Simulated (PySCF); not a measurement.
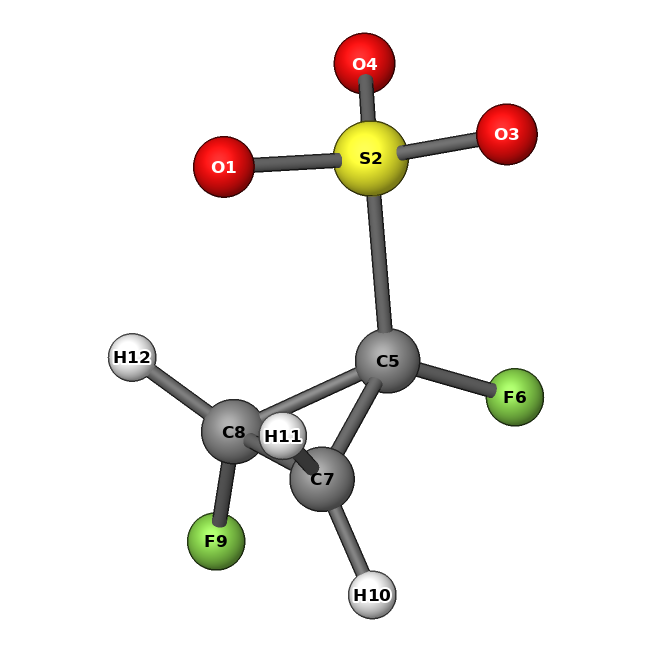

The questions are on isotropic NMR shieldings of the C atoms. The species has charge −1 and is a spin singlet. Computed geometry: GFN2-xTB optimisation. No frequency run is at hand to confirm it as a minimum. Properties computed with GIAO PBE0/pcSseg-1 NMR shielding, non-relativistic, gas phase (PySCF 2.14.0).

List the isotropic NMR shieldings of the C atoms.

| atom | σ (ppm) |
| --- | --- |
| C5 | 94.3 |
| C7 | 169.1 |
| C8 | 107.9 |

Timing: the PBE0/pcSseg-1 NMR shielding run behind this (12 atoms in its input) took 28 s (wall time) on one thread of Arm Neoverse V1, with a peak memory of 0.84 GiB. The host was shared, so the time is rough.
